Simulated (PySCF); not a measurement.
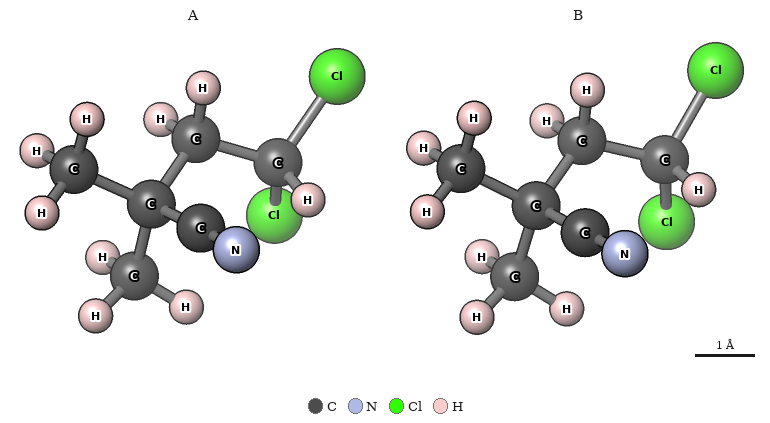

Two geometries of C₆H₉Cl₂N, drawn at one scale. One is the start of a relaxation, the other its converged end. Style: ball-and-stick. Shown from a free direction.

These are results of PySCF, PBE0-D3(BJ)/def2-SVP geometry optimisation, gas phase, not measurements. 

Q: Which geometry has the lower energy?

A: Structure B is the relaxed one. The start comes from GFN2-xTB. Its atoms were then displaced at random by about 0.01 Å. An H atom moves most after the best rigid fit: 0.21 Å. Largest moves by element: H 0.21 Å, Cl 0.20 Å, N 0.09 Å, C 0.08 Å. Some distances before and after: C–H 1.062 → 1.097 Å, C–N 1.134 → 1.158 Å, C–C 1.536 → 1.517 Å, C–C 1.453 → 1.471 Å. Among the angles between lasting bonds that change: H–C–H 111.6° → 108.1°, C–C–C 114.4° → 117.5°, C–C–N 176.3° → 178.7°. The energy falls by 15.0 kJ/mol in 5 geometry steps. Cost: 2.9 min on 1 thread of Arm Neoverse N1, with other jobs on the host.
